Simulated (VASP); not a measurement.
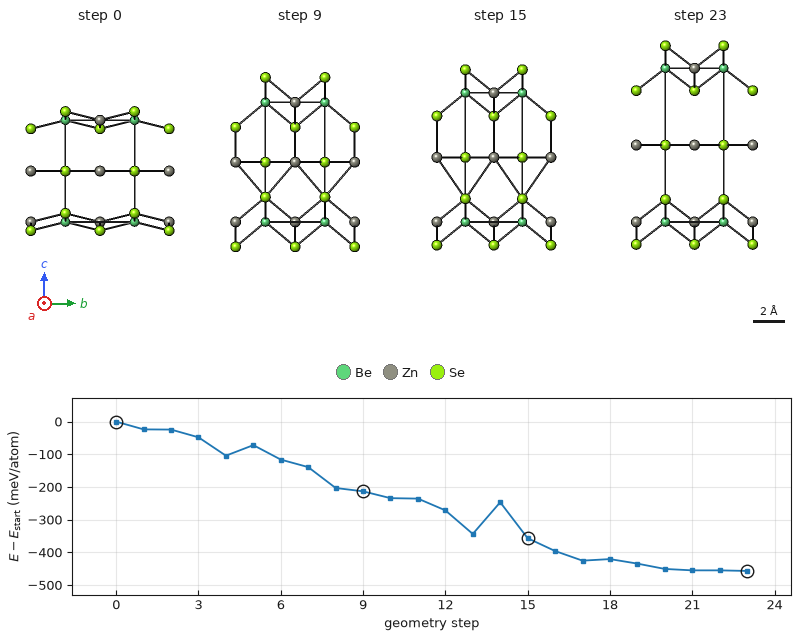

Frames of a relaxation of a crystal of BeZn2Se3 (a generated structure, set up in P-4m2), marked on the history of the run. A ball-and-stick model of the cell of the calculation, seen along the a axis.

The run lets cell and atoms move.

The calculation used Kohn-Sham DFT of a periodic cell, PBE, VASP PAW PBE potentials, recommended (VASP 6.6.1).

Input
```
PREC = Normal
ENCUT = 520
EDIFF = 1E-4
ISMEAR = 0
SIGMA = 0.15
LREAL = False
LASPH = True
NELM = 60
ALGO = Fast
ISIF = 3
LWAVE = False
LCHARG = False
GGA = PE
IBRION = 2
NSW = 24
EDIFFG = -0.08
```

Launched with:
```bash
cat potpaw_PBE.64/Be/POTCAR potpaw_PBE.64/Zn/POTCAR potpaw_PBE.64/Se/POTCAR > POTCAR
mpirun -np 1 vasp_std > vasp.out
```

What happens along the run?

The largest moves relative to the cell, 0.61 Å, are those of Se atoms. Zn and Be stay in place. Cell: a = b 4.512 → 3.799 Å (−15.8 %), c 6.639 → 10.031 Å (+51.1 %). Volume +7.1 %. Near-neighbour distances that change, for instance: Se–Zn 3.190 → 2.686 Å, Be–Se 2.325 → 2.398 Å, Se–Zn 2.325 → 2.398 Å. Bond angles that change, for instance: Se–Be–Se 151.9° → 104.8°, Se–Zn–Se 151.9° → 104.8°, Be–Se–Be 151.9° → 104.8°. The space group stays P-4m2 (No. 115). After 23 geometry steps the energy has fallen by 457 meV per atom. The largest force component goes from 1.2 to 0.045 eV/Å. Pressure: 2.46 GPa at the start and 0.34 GPa at the end. From step 0 to 9: Se atoms move most (0.96 Å), volume −13.0 %, energy −213 meV per atom. From step 9 to 15: Se atoms move most (0.24 Å), volume −1.0 %, energy −143 meV per atom. From step 15 to 23: Se atoms move most (0.34 Å), volume +24.3 %, energy −100 meV per atom.

Limits of the set-up: without a dispersion correction the spacing of layers or molecules that only dispersion holds together is unreliable.

Run time: the PBE cell relaxation behind this (6 atoms in its input) took 3.9 min (wall time) on one MPI rank of Intel Xeon Platinum 8488C (Sapphire Rapids). The host was shared with other jobs, which can slow a run.
